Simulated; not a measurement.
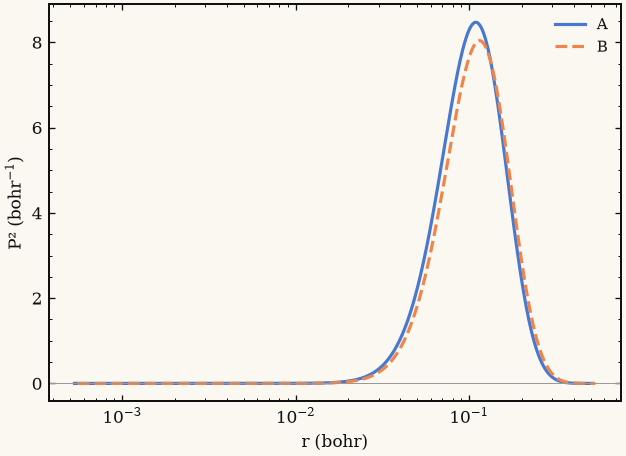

Two nuclei with the same 25 electrons, [Ar] 3d7 (high spin), were computed: Am⁷⁰⁺; Pa⁶⁶⁺. The calculation used the in-house radial solver at this level: non-relativistic Kohn-Sham, r2SCAN, spin-polarised, spherical densities, point nucleus.

The plot shows P² of the 3d down orbital in both runs.

Question: Which curve belongs to which run?

Answer: A is Am⁷⁰⁺ (⟨r⟩ = 0.129 bohr, eigenvalue −8505 eV); B is Pa⁶⁶⁺ (⟨r⟩ = 0.136 bohr, eigenvalue −7618 eV). The larger nuclear charge pulls the orbital in.

Cost: of two timed runs behind this, the shorter needed 0.07 s of wall time and the longer 0.08 s, on one thread of Arm Neoverse V2. The hosts were shared with other jobs.
